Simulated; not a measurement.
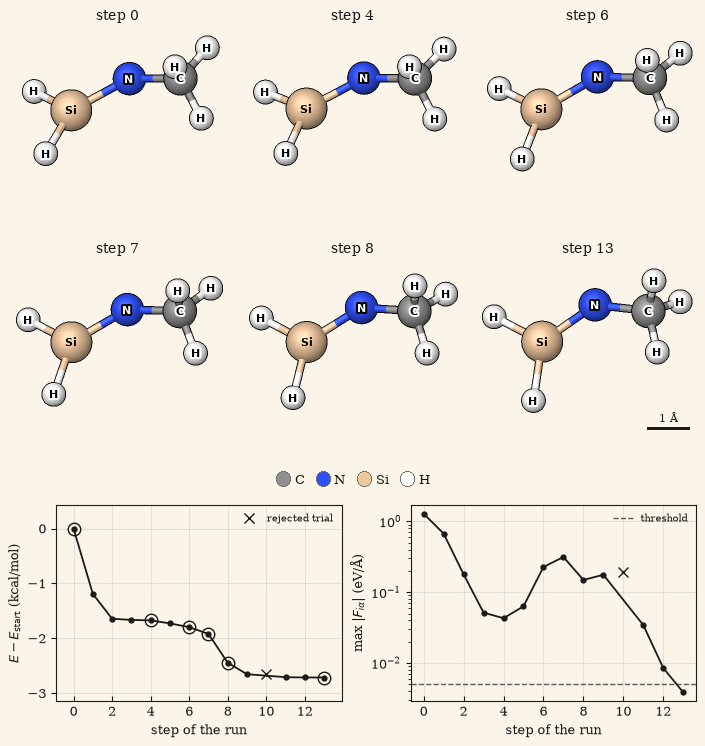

Frames of a relaxation of CH₅NSi, marked on the history of the run. A ball-and-stick model, seen from a free direction.

Computed with an electronic-structure code, RKS PBE0-D4/def2-TZVP.

Input
```yaml
crystal:
  periodic: [false, false, false]
  atoms:
    - {symbol: C, position_ang: [-0.636540, 0.987060, -0.551150]}
    - {symbol: N, position_ang: [0.486850, 0.201640, -0.135330]}
    - {symbol: Si, position_ang: [0.774300, -1.167280, 0.651140]}
    - {symbol: H, position_ang: [-1.288950, 0.447080, -1.244130]}
    - {symbol: H, position_ang: [-0.251370, 1.870570, -1.065840]}
    - {symbol: H, position_ang: [-1.247050, 1.323540, 0.292340]}
    - {symbol: H, position_ang: [2.194120, -1.448010, 0.761440]}
    - {symbol: H, position_ang: [-0.031370, -2.214600, 1.291520]}
basis:
  gaussian: {orbitals: def2-TZVP}
hamiltonian: {xc: pbe0, dispersion: d4}
relax: {f_tol: 0.005, max_steps: 200}
```

Run as
```bash
dft run in.yaml --threads 2 --pin off --events-out ev --progress --plain --max-ram 4352MiB
```

### Describe the path.

The atom that moves furthest after the best rigid fit is H8 (0.75 Å). By element the largest moves are H 0.75 Å, N 0.27 Å, Si 0.09 Å, C 0.07 Å. Among the contacts that change: N2–Si3 1.605 → 1.580 Å, Si3–H8 1.468 → 1.492 Å, Si3–H7 1.452 → 1.475 Å, C1–N2 1.432 → 1.423 Å. Bond angles that change, for instance: N2–Si3–H8 136.4° → 128.1°, N2–Si3–H7 112.2° → 118.4°, N2–C1–H6 112.5° → 115.3°. Among other motions, groups turn about C1–N2 by about 60°. Over 12 accepted moves (13 points after the start) the energy falls by 2.71 kcal/mol. The largest force component goes from 1.3 to 0.0038 eV/Å. The line search rejected the trial step at point 10 of the run, counted from 0. Cost: 10 s on 2 threads of AMD EPYC 9R45 96-Core, on a shared host. From step 0 to 4: H8 moves most (0.13 Å), energy −1.67 kcal/mol. From step 4 to 6: H8 moves most (0.20 Å), energy −0.12 kcal/mol. From step 6 to 7: H8 moves most (0.09 Å), energy −0.12 kcal/mol. From step 7 to 8: H8 moves most (0.20 Å), energy −0.52 kcal/mol. From step 8 to 13: H8 moves most (0.24 Å), energy −0.27 kcal/mol.

```json
{"step": "0", "E − E(0), kcal/mol": "0.00", "largest force component, eV/Å": "1.2880", "note": ""}
{"step": "1", "E − E(0), kcal/mol": "-1.19", "largest force component, eV/Å": "0.6751", "note": ""}
{"step": "2", "E − E(0), kcal/mol": "-1.64", "largest force component, eV/Å": "0.1795", "note": ""}
{"step": "3", "E − E(0), kcal/mol": "-1.66", "largest force component, eV/Å": "0.0515", "note": ""}
{"step": "4", "E − E(0), kcal/mol": "-1.67", "largest force component, eV/Å": "0.0429", "note": ""}
{"step": "5", "E − E(0), kcal/mol": "-1.73", "largest force component, eV/Å": "0.0632", "note": ""}
{"step": "6", "E − E(0), kcal/mol": "-1.80", "largest force component, eV/Å": "0.2274", "note": ""}
{"step": "7", "E − E(0), kcal/mol": "-1.92", "largest force component, eV/Å": "0.3146", "note": ""}
{"step": "8", "E − E(0), kcal/mol": "-2.44", "largest force component, eV/Å": "0.1492", "note": ""}
{"step": "9", "E − E(0), kcal/mol": "-2.65", "largest force component, eV/Å": "0.1765", "note": ""}
{"step": "10", "E − E(0), kcal/mol": "-2.65", "largest force component, eV/Å": "0.1932", "note": "rejected"}
{"step": "11", "E − E(0), kcal/mol": "-2.71", "largest force component, eV/Å": "0.0343", "note": ""}
{"step": "12", "E − E(0), kcal/mol": "-2.71", "largest force component, eV/Å": "0.0085", "note": ""}
{"step": "13", "E − E(0), kcal/mol": "-2.71", "largest force component, eV/Å": "0.0038", "note": ""}
```
